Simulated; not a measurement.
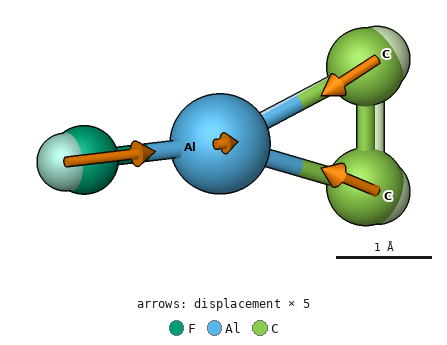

This is a relaxation of AlC2F. The starting structure is drawn faded, the final one solid; orange arrows show the displacements, magnified 5 times. The two geometries are superimposed by the best rigid fit.

Style: ball-and-stick. Shown at a tilt.



The calculation used an electronic-structure code, RKS PBE-D4/def2-SVP. (force threshold 0.03 eV/Å; at most 250 steps)

Which element moves most?

Fluorine: up to 0.22 Å, against 0.15 Å for carbon.

What did the optimiser do to the structure, and how much energy did it gain?

After 4 geometry steps the energy has fallen by 1.159 eV. The largest force component goes from 5.9 to 0.0093 eV/Å. The largest move after the best rigid fit is that of the F atom, 0.22 Å. By element the largest moves are F 0.22 Å, C 0.15 Å, Al 0.06 Å. Among the contacts that change: Al–C 2.093 → 1.886 Å, Al–F 1.819 → 1.656 Å, C–C 1.421 → 1.290 Å. The run took 6 s on 2 threads of Intel Xeon Platinum 8259CL @ 2.50GHz, on a shared host.
